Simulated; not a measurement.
**Co(0001) / 5 layers hBN / Co(0001) under bias**

How does Co(0001) / 5 layers hBN / Co(0001) conduct as the bias rises, and where does the voltage fall?

Program: an electronic-structure code. Level of theory: plane-wave DFT, PBE+D3(BJ), PAW files, collinear spin; relaxation of a short slab with its lowest layers held; PAW set soft_1, in the first sound run; inputs show where later runs differ. Results are calculated unless marked as measured.

**1. Set-up**

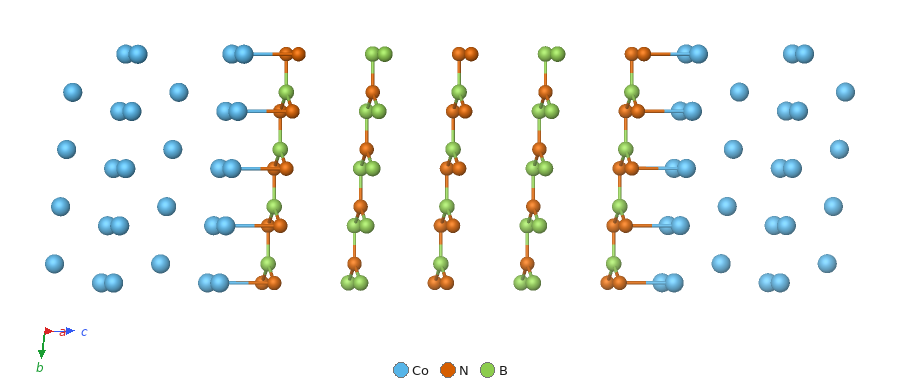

Start, viewed from the side, with the c axis across the page; cobalt blue, nitrogen orange, boron green. 1×4×1 cells are drawn. Bonds to atoms that aren't drawn are left out. Some periodic images of atoms are drawn too.

The cell holds 18 atoms: 8 Co, 5 N and 5 B. Its edges and angles: a = 2.505 Å, b = 2.505 Å, c = 44.788 Å, α = 90.0°, β = 90.0°, γ = 120.0°. It derives from BN and Co. Vacuum lies along c.

Structure file:

```xyz
18
Lattice="2.5054 0.0000 0.0000 -1.2527 2.1697 0.0000 0.0000 0.0000 44.7879" Properties=species:S:1:pos:R:3
Co    0.0000    1.4465    6.0000
Co    0.0000    0.0000    8.0447
Co    0.0000    1.4465   10.0893
Co    0.0000    0.0000   12.1339
N     0.0000    0.0000   14.2340
B     0.0000    1.4465   14.2340
N     0.0000    1.4465   17.5639
B     0.0000    0.0000   17.5639
N     0.0000    0.0000   20.8940
B     0.0000    1.4465   20.8940
N     0.0000    1.4465   24.2240
B     0.0000    0.0000   24.2240
N     0.0000    0.0000   27.5540
B     0.0000    1.4465   27.5540
Co    0.0000    0.0000   29.6539
Co    0.0000    1.4465   31.6986
Co    0.0000    0.0000   33.7432
Co    0.0000    1.4465   35.7879
```

**2. Relaxing the junction's middle**

The distances at the junction aren't known in advance. A short slab of four layers a side finds them cheaply; its lowest layers are held. D3(BJ) dispersion is added in case the barrier binds weakly; it also acts between the metal's atoms, where it tends to overbind.

The input, input.yaml:

```yaml
crystal:
  lattice:
    - [2.5054, 0.0, 0.0]
    - [-1.2527, 2.1697400466, 0.0]
    - [0.0, 0.0, 44.7879]
  atoms:
    - { symbol: Co, position: [0.3333333333, 0.6666666667, 0.1339647539], spin: 2.0 }
    - { symbol: Co, position: [0.0, 0.0, 0.1796165929], spin: 2.0 }
    - { symbol: Co, position: [0.3333333333, 0.6666666667, 0.2252684319], spin: 2.0 }
    - { symbol: Co, position: [0.0, 0.0, 0.2709202709], spin: 2.0 }
    - { symbol: "N", position: [0.0, 0.0, 0.3178079347] }
    - { symbol: B, position: [0.3333333333, 0.6666666667, 0.3178079347] }
    - { symbol: "N", position: [0.3333333333, 0.6666666667, 0.3921583731] }
    - { symbol: B, position: [0.0, 0.0, 0.3921583731] }
    - { symbol: "N", position: [0.0, 0.0, 0.4665088115] }
    - { symbol: B, position: [0.3333333333, 0.6666666667, 0.4665088115] }
    - { symbol: "N", position: [0.3333333333, 0.6666666667, 0.5408592499] }
    - { symbol: B, position: [0.0, 0.0, 0.5408592499] }
    - { symbol: "N", position: [0.0, 0.0, 0.6152096883] }
    - { symbol: B, position: [0.3333333333, 0.6666666667, 0.6152096883] }
    - { symbol: Co, position: [0.0, 0.0, 0.6620973522], spin: 2.0 }
    - { symbol: Co, position: [0.3333333333, 0.6666666667, 0.7077491912], spin: 2.0 }
    - { symbol: Co, position: [0.0, 0.0, 0.7534010302], spin: 2.0 }
    - { symbol: Co, position: [0.3333333333, 0.6666666667, 0.7990528692], spin: 2.0 }
magnetization:
  spin_polarized: true
kpoints:
  mp_grid: { grid: [12, 12, 1] }
hamiltonian:
  xc: pbe
  dispersion: d3bj
  pseudopotentials: { kind: paw, paw: { folder: soft_1 } }
scf:
  occupations: { method: fermi_dirac, width: 0.1 }
relax:
  f_tol: 0.03
  max_steps: 80
  constraints: [{ sites: [0, 1] }]
output:
  write_potential: true
  write_density: true
  volumetric_format: npy
```

Run with:

```sh
dft run input.yaml --threads 4 --pin off --max-ram 15360MiB --backend cpu --events-out ev --progress --plain --runs-dir out
```

Numbers of over 12 decimals in the logs are rounded to 6 here.

The log of the run:

```text
Warning: crystal.symmetry: narrowed to the stabiliser of the relax constraints — unitary ops 12 → 6; lowered at sites 0, 1, 16, 17 (the operations that carried what is held of a site onto what its image site leaves free; the constrained walk keeps no symmetry that its constraints do not admit)
Engine: dft, x86_64-unknown-linux-gnu
Pseudopotentials: kind: paw
Pseudopotential: Co, paw, valence charge 17, recommended cutoff 420 eV (normal), soft_1/Co.paw
Pseudopotential: N, paw, valence charge 5, recommended cutoff 420 eV (normal), soft_1/N.paw
Pseudopotential: B, paw, valence charge 3, recommended cutoff 420 eV (normal), soft_1/B.paw
Functional definition: PBE
  parameter kappa = 0.804
  parameter beta = 0.066725
  exchange = pbe_x(kappa = kappa, mu = beta*pi^2/3)
  correlation = pbe_c(beta = beta)
Crystal: 18 atoms, lattice volume = 243.470 Å³
Basis set: ecut = 420 eV, 4739 PW (Γ), exchange–correlation on 36×36×600 points (8 copies of the dense FFT grid, shifted against one another)
Bands: 116, of which v1, the nominal top of the filled ones, is band 88 counted from 1 (87 counted from 0)
Symmetry: 6 space group operations
k-points: 19 of 144 (time reversal used)
Non-local potential: Co, projectors of the file, l = 0: 3, l = 1: 2, l = 2: 3, l = 3: 1
Non-local potential: N, projectors of the file, l = 0: 2, l = 1: 2, l = 2: 1
Non-local potential: B, projectors of the file, l = 0: 2, l = 1: 2, l = 2: 1
PAW form: soft (Blöchl's): semilocal exchange-correlation on the pseudo side does not see the compensation charge
PAW one-centre angular grid: Co, 590 points (default); XC on 64 Gauss nodes
PAW one-centre angular grid: N, 110 points (default); XC on 64 Gauss nodes
PAW one-centre angular grid: B, 110 points (default); XC on 64 Gauss nodes
Starting moments: Σ|m| = 16 μB on 8 of 18 sites
Initial wavefunctions: pseudopotential atomic-orbital guess
Functional: x = pbe(κ = 0.804, μ = 0.219515), c = pbe(β = 0.066725)
SCF iter   1: F=—  HF=-43726.812337 eV  |F-HF|=—  |Δ(HF+E_count)|=         —  Δρ=6.00e-2 (↑5.08e-2 ↓6.00e-2)  dr2=3.10e1  dr2_m=4.85e-1  M=14.624 μB ∫|m|=15.357 μB  β_m=0.30  ethr=3.10e-3  ⟨swp⟩=7.7  Hψ=18534  notcnv=0  defer=176
Mixer restart at iter 1: flushing history
preconditioner: auto → LDOS  [metal: Δε(μ)=0.033 eV  Ē_g=10.179 eV  σ=0.100 eV  W_gap=0.08  n_scr=36 (ndim 8)  ℏωp=25.2 eV  f_vac=0.261  D(μ)=7.79/eV (n_scr^D=34)]
spin=Collinear: LDOS preconditioning applied to the charge; magnetization (m = ρ↑ − ρ↓) channel mixes plain (no charge-response kernel on spin).
SCF iter   2: F=—  HF=-43719.056070 eV  |F-HF|=—  |Δ(HF+E_count)|=    7.76e0  Δρ=2.88e-2 (↑2.88e-2 ↓2.43e-2)  dr2=5.20e0  dr2_m=2.77e-1  M=14.417 μB ∫|m|=15.348 μB  β_m=0.37  ethr=3.10e-3  ⟨swp⟩=3.0  Hψ=8208  notcnv=0  defer=384
SCF iter   3: F=—  HF=-43720.876836 eV  |F-HF|=—  |Δ(HF+E_count)|=    1.82e0  Δρ=1.23e-2 (↑1.23e-2 ↓1.18e-2)  dr2=7.87e-1  dr2_m=6.91e-2  M=14.132 μB ∫|m|=15.280 μB  β_m=0.46  ethr=2.95e-3  ⟨swp⟩=2.3  Hψ=7364  notcnv=0  defer=379
SCF iter   4: F=—  HF=-43722.217260 eV  |F-HF|=—  |Δ(HF+E_count)|=    1.34e0  Δρ=8.37e-3 (↑8.07e-3 ↓8.37e-3)  dr2=3.60e-1  dr2_m=1.58e-2  M=13.805 μB ∫|m|=15.159 μB  β_m=0.48  ethr=4.47e-4  ⟨swp⟩=2.3  Hψ=7632  notcnv=0  defer=385
SCF iter   5: F=—  HF=-43722.645996 eV  |F-HF|=—  |Δ(HF+E_count)|=   4.29e-1  Δρ=4.73e-3 (↑1.93e-3 ↓4.73e-3)  dr2=7.11e-2  dr2_m=1.58e-2  M=13.601 μB ∫|m|=15.059 μB  β_m=0.74  ethr=2.04e-4  ⟨swp⟩=2.2  Hψ=6679  notcnv=0  defer=375
SCF iter   6: F=—  HF=-43722.775623 eV  |F-HF|=—  |Δ(HF+E_count)|=         —  Δρ=3.58e-3 (↑2.56e-3 ↓3.58e-3)  dr2=1.82e-2  dr2_m=1.79e-2  M=13.277 μB ∫|m|=14.802 μB  β_m=0.74  ethr=4.04e-5  ⟨swp⟩=2.1  Hψ=7111  notcnv=0  defer=376
SCF iter   7: F=—  HF=-43722.775450 eV  |F-HF|=—  |Δ(HF+E_count)|=   1.73e-4  Δρ=1.27e-3 (↑1.02e-3 ↓1.27e-3)  dr2=5.60e-3  dr2_m=1.82e-3  M=13.241 μB ∫|m|=14.763 μB  β_m=0.82  ethr=1.04e-5  ⟨swp⟩=2.1  Hψ=7492  notcnv=0  defer=376
SCF iter   8: F=—  HF=-43722.776905 eV  |F-HF|=—  |Δ(HF+E_count)|=   1.45e-3  Δρ=1.17e-3 (↑1.17e-3 ↓9.61e-4)  dr2=1.25e-2  dr2_m=1.87e-4  M=13.239 μB ∫|m|=14.757 μB  β_m=0.67  ethr=3.18e-6  ⟨swp⟩=2.7  Hψ=8391  notcnv=0  defer=379
SCF iter   9: F=—  HF=-43722.774782 eV  |F-HF|=—  |Δ(HF+E_count)|=   2.12e-3  Δρ=3.17e-4 (↑2.83e-4 ↓3.17e-4)  dr2=8.41e-4  dr2_m=3.53e-5  M=13.233 μB ∫|m|=14.750 μB  β_m=0.53  ethr=3.18e-6  ⟨swp⟩=2.6  Hψ=8196  notcnv=0  defer=377
SCF iter  10: F=—  HF=-43722.774637 eV  |F-HF|=—  |Δ(HF+E_count)|=   1.44e-4  Δρ=9.27e-5 (↑5.20e-5 ↓9.27e-5)  dr2=7.20e-5  dr2_m=7.34e-6  M=13.230 μB ∫|m|=14.747 μB  β_m=0.57  ethr=4.78e-7  ⟨swp⟩=2.0  Hψ=6341  notcnv=0  defer=376
SCF iter  11: F=—  HF=-43722.774640 eV  |F-HF|=—  |Δ(HF+E_count)|=   3.23e-6  Δρ=4.09e-5 (↑2.21e-5 ↓4.09e-5)  dr2=3.67e-6  dr2_m=1.35e-6  M=13.229 μB ∫|m|=14.746 μB  β_m=0.68  ethr=4.09e-8  ⟨swp⟩=2.1  Hψ=5934  notcnv=0  defer=377
SCF iter  12: F=-43722.774638 eV  HF=-43722.774643 eV  |F-HF|=5.57e-6  |Δ(HF+E_count)|=   2.75e-6  Δρ=3.02e-5 (↑1.22e-5 ↓3.02e-5)  dr2=6.44e-6  dr2_m=3.15e-7  M=13.228 μB ∫|m|=14.745 μB  ethr=2.08e-9  ⟨swp⟩=9.6  Hψ=35616  notcnv=0
SCF 1 converged in 12 iterations: F = -43722.774638 eV  dr2 = 6.44e-6
  greatest PAW one-centre occupation: 1.001 electrons in one spin orbital (limit 2), on the Co atom at site 3 (counted from 0), in its partial waves of l = 1
relax step   1: F+E_penalty+E_count = -43722.77463752 eV  Δ(F+E_penalty+E_count) = +0.000e0 eV  max|allowed force component| = 1.328e0 eV/Å  Δτ_max = 0.0000 Å  (12 SCF iters, dr2 threshold 2.25e-5 eV, accepted)
Initial density: handed on by an earlier stage of this run
Starting moments: Σ|m| = 16 μB on 8 of 18 sites; this step starts from the density that it was given
Initial wavefunctions: those handed on with the density
iter 1 solved again at ethr=1.11e-3 eV; its pass at ethr=3.10e-3 eV (dr2=1.95e0 eV) is discarded
SCF iter   1: F=—  HF=-43723.296759 eV  |F-HF|=—  |Δ(HF+E_count)|=         —  Δρ=1.14e-2 (↑1.14e-2 ↓1.09e-2)  dr2=1.93e0  dr2_m=3.24e-2  M=13.169 μB ∫|m|=14.655 μB  β_m=0.30  ethr=1.11e-3  ⟨swp⟩=1.0  Hψ=18484  notcnv=0  defer=365
preconditioner: auto → LDOS  [metal: Δε(μ)=0.002 eV  Ē_g=9.736 eV  σ=0.100 eV  W_gap=0.01  n_scr=36 (ndim 8)  ℏωp=25.2 eV  f_vac=0.316  D(μ)=7.97/eV (n_scr^D=34)]
spin=Collinear: LDOS preconditioning applied to the charge; magnetization (m = ρ↑ − ρ↓) channel mixes plain (no charge-response kernel on spin).
[...]
SCF iter   2: F=—  HF=-43723.089183 eV  |F-HF|=—  |Δ(HF+E_count)|=   3.15e-8  Δρ=7.38e-6 (↑7.38e-6 ↓6.45e-6)  dr2=1.24e-6  dr2_m=1.86e-8  M=13.003 μB ∫|m|=14.456 μB  β_m=0.30  ethr=2.29e-10  ⟨swp⟩=2.0  Hψ=7825  notcnv=0  defer=355
SCF iter   3: F=—  HF=-43723.089183 eV  |F-HF|=—  |Δ(HF+E_count)|=   1.01e-7  Δρ=3.52e-6 (↑3.52e-6 ↓3.41e-6)  dr2=1.93e-8  dr2_m=2.59e-8  M=13.003 μB ∫|m|=14.456 μB  β_m=0.65  ethr=2.29e-10  ⟨swp⟩=2.0  Hψ=6594  notcnv=0  defer=355
SCF iter   4: F=—  HF=-43723.089183 eV  |F-HF|=—  |Δ(HF+E_count)|=   4.01e-8  Δρ=2.39e-6 (↑2.39e-6 ↓1.06e-6)  dr2=3.57e-8  dr2_m=2.00e-9  M=13.003 μB ∫|m|=14.456 μB  β_m=0.58  ethr=1.10e-11  ⟨swp⟩=2.7  Hψ=8020  notcnv=0  defer=355
SCF iter   5: F=—  HF=-43723.089183 eV  |F-HF|=—  |Δ(HF+E_count)|=   5.30e-9  Δρ=5.54e-7 (↑3.82e-7 ↓5.54e-7)  dr2=7.35e-9  dr2_m=2.18e-10  M=13.003 μB ∫|m|=14.456 μB  β_m=0.54  ethr=1.10e-11  ⟨swp⟩=2.0  Hψ=6586  notcnv=0  defer=355
SCF iter   6: F=—  HF=-43723.089183 eV  |F-HF|=—  |Δ(HF+E_count)|=   6.16e-9  Δρ=6.04e-6 (↑1.05e-6 ↓6.04e-6)  dr2=2.95e-7  dr2_m=1.42e-8  M=13.003 μB ∫|m|=14.456 μB  β_m=0.64  ethr=4.18e-12  ⟨swp⟩=1.7  Hψ=4876  notcnv=0  defer=355
SCF iter   7: F=-43723.089183 eV  HF=-43723.089183 eV  |F-HF|=1.20e-8  |Δ(HF+E_count)|=   4.20e-9  Δρ=1.51e-6 (↑1.16e-7 ↓1.51e-6)  dr2=1.27e-8  dr2_m=1.15e-9  M=13.003 μB ∫|m|=14.456 μB  ethr=4.18e-12  ⟨swp⟩=6.8  Hψ=25168  notcnv=0
SCF 10 converged in 7 iterations: F = -43723.089183 eV  dr2 = 1.27e-8
relax step  10: F+E_penalty+E_count = -43723.08918322 eV  Δ(F+E_penalty+E_count) = -3.063e-6 eV  max|allowed force component| = 2.837e-2 eV/Å  Δτ_max = 0.0000 Å  (7 SCF iters, accepted)
NSCF: frozen V_eff on 19 k-points
the band table was solved once a step of the walk had ended and its energy, with any forces and stress, was formed, with the checks that follow a solve (22736 applications of the Hamiltonian). They found nothing against the state; the energy, forces and stress were not computed again (output.eigenvalues in the input reference)
WARN: The output density's exchange-correlation potential varies sharply where the density is thin. Do not read a vacuum level from v_tot or v_xc, or from such a field of the output density. On a cell that repeats whose density bears no net charge and no dipole along the vacuum's axis use v_es (v_loc + v_h of the components); under efield.dipole_correction with no amplitude use v_es + v_field, which holds any externa [...]
an SCF from antiferromagnetic starting moments (-2.00, -2.00, -2.00, -2.00, 0.00, 0.00, 0.00, 0.00, 0.00, 0.00, 0.00, 0.00, 0.00, 0.00, 2.00, 2.00, 2.00, 2.00 Bohr magnetons, atom by atom) was not made, so that it is not known whether that order lies lower: the deck asks for what bars it, or types moments that do (magnetization.spin_polarized, in the input reference, names some of the keys), or the run goes by scf.lower_state_search: light, the default, which as a rule tries one only behind a close that has lost an order of both signs, or on which an open d or half-filled 4f shell of a PAW file has lost a moment that was set nearer to Hund's than to what is left; [rest of the remark cut]
SCF converged after 7 iterations
Magnetization: 13.0029 μB (94.5014 up, 81.4986 down)
Absolute magnetization: 14.4706 μB (∫|ρ↑−ρ↓|, with the PAW one-centre terms)
Spin contamination: 0.2869 ħ² per cell (⟨S²⟩ above its minimum at these occupations)
Per-site moments (μB) at R_I (Å): [(1.805948, 1.033141), (1.734993, 1.018140), (1.686441, 0.993310), (1.576943, 0.870662), (0.00610616, 0.598841), (-0.0098557, 0.598841), (0.000429872, 0.596679), (-5.9288070042040634e-5, 0.596679), (-4.695239466573364e-6, 0.596679), (4.998595280109164e-6, 0.596679), (0.000429838, 0.596679), (-5.807856721139026e-5, 0.596679), (0.00647631, 0.598849), (-0.00987943, 0.598849), (1.584947, 0.871122), (1.697075, 0.992818), (1.724554, 0.998071), (1.777640, 0.998071)]
Free energy (F): -43723.089183 eV
Harris-Foulkes:  -43723.089183 eV  (|F-HF|=1.20e-8)
Internal energy: -43722.837333 eV  (E = F + TS)
E sigma→0 (E₀):  -43722.963258 eV
Entropy (-TS):   -0.251850 eV (-13.992 meV/atom)
Fermi energy:    7.957270 eV
--- Per-component energies (eV) ---
  E_band       = -3480.196372
  E_kinetic    = 3245.042911
  E_local      = -262707.189334  (includes V_loc(G=0)·N_el)
  E_nonlocal   = 3695.670629
  E_hartree    = 129180.751764
  E_xc         = -1197.121184
  E_vxc        = -1516.139676  (∫ρ·V_xc dr)
  E_paw        = -13611.292281  (= ΣΔE_a)
  E_vpaw       = -4559.109434  (= ΣTr[D̂ρ^β])
  E_aug_tail   = 0.004264  (compensation charges beyond the density's cutoff)
  E_ewald      = 97675.684838
  E_disp       = -4.388941  (pairwise vdW)
  E_smearing   = -0.251850  (= −TS)
  E_closure    = 0.000000  (closes the sum)
  Σ components = -43723.089183   (vs F -43723.089183, Δ=0.00e0)
--- Forces (eV/Å), atoms counted from 1 ---
  atom   1  Co     0.00000000     0.00000000     0.57061738
  atom   2  Co    -0.00000000     0.00000000    -0.57303301
  atom   3  Co    -0.00000000    -0.00000000     0.00727559
  atom   4  Co     0.00000000     0.00000000    -0.01384762
  atom   5  N      0.00000000    -0.00000000     0.00727949
  atom   6  B      0.00000000     0.00000000     0.00127611
  atom   7  N      0.00000000     0.00000000    -0.00330054
  atom   8  B      0.00000000    -0.00000000     0.00265191
  atom   9  N      0.00000000    -0.00000000    -0.00141471
  atom  10  B      0.00000000     0.00000000    -0.00037577
  atom  11  N      0.00000000     0.00000000     0.00841013
  atom  12  B      0.00000000    -0.00000000    -0.00327651
  atom  13  N      0.00000000    -0.00000000    -0.00459217
  atom  14  B      0.00000000     0.00000000    -0.00979318
  atom  15  Co     0.00000000     0.00000000     0.02383307
  atom  16  Co     0.00000000    -0.00000000    -0.02836620
  atom  17  Co     0.00000000     0.00000000     0.02610561
  atom  18  Co     0.00000000     0.00000000    -0.00940941
  max |Σ_I F_I| component: 4.02e-5 eV/Å
--- Band table (eV; the first three rows and the last of 38) ---
  k-point 0 ↑: bands = [... 84 lower, 6.1230, 6.1230, 6.5285, 6.5285, 6.5439, 6.5439, 6.8849, 6.8849, ... 24 higher]
  k-point 1 ↑: bands = [... 84 lower, 6.0771, 6.0875, 6.3994, 6.4503, 6.5058, 6.5198, 6.6854, 6.6971, ... 24 higher]
  k-point 2 ↑: bands = [... 84 lower, 6.1149, 6.1252, 6.1686, 6.2187, 6.4763, 6.4816, 6.7616, 6.7634, ... 24 higher]
  k-point 18 ↓: bands = [... 84 lower, 8.7461, 8.7982, 8.9107, 8.9130, 8.9259, 8.9532, 9.0749, 9.0877, ... 24 higher]
--- Relaxed structure (10 steps of the walk, 10 accepted, 0 SCFs on fresh bases) ---
  F+E_penalty+E_count = -43723.08918322 eV   max|allowed force component| = 2.837e-2 eV/Å
  atoms:
    - { symbol: Co, position: [0.333333, 0.666667, 0.133965] }
    - { symbol: Co, position: [0.0, -2.7755575615628914e-17, 0.179617] }
    - { symbol: Co, position: [0.333333, 0.666667, 0.224270] }
    - { symbol: Co, position: [-8.401828505235026e-18, -2.7755575615628864e-17, 0.267254] }
    - { symbol: N, position: [-7.854573087780242e-18, -2.7755575615628858e-17, 0.314381] }
    - { symbol: B, position: [0.333333, 0.666667, 0.311628] }
    - { symbol: N, position: [0.333333, 0.666667, 0.384731] }
    - { symbol: B, position: [-1.7055913722116336e-17, -2.775557561562929e-17, 0.384716] }
    - { symbol: N, position: [-1.8796733986881708e-17, -2.7755575615628575e-17, 0.458307] }
    - { symbol: B, position: [0.333333, 0.666667, 0.458306] }
    - { symbol: N, position: [0.333333, 0.666667, 0.531765] }
    - { symbol: B, position: [-2.0804040276494083e-17, -2.775557561562925e-17, 0.531781] }
    - { symbol: N, position: [-2.964561939066985e-17, -2.7755575615628763e-17, 0.602274] }
    - { symbol: B, position: [0.333333, 0.666667, 0.605031] }
    - { symbol: Co, position: [-2.904122500732006e-17, -2.7755575615628772e-17, 0.649425] }
    - { symbol: Co, position: [0.333333, 0.666667, 0.692376] }
    - { symbol: Co, position: [-3.6844879140811345e-17, -2.7755575615628806e-17, 0.737324] }
    - { symbol: Co, position: [0.333333, 0.666667, 0.780629] }
```

It took 4.4 min on 4 threads of Intel Xeon Platinum 8488C (Sapphire Rapids), shared host; peak memory 1.4 GiB; 17 min of CPU time.

[end of part 1 of 4]

[Logs are printed without paths, hosts, clocks, repeated set-up lines and the standing remarks that a program may print on its own settings, such as how far it seeks lower states.]

[Hosts, paths, dates, database ids (printed as entryN), source tags and the programs' standing remarks are cut or masked in the printed files.]
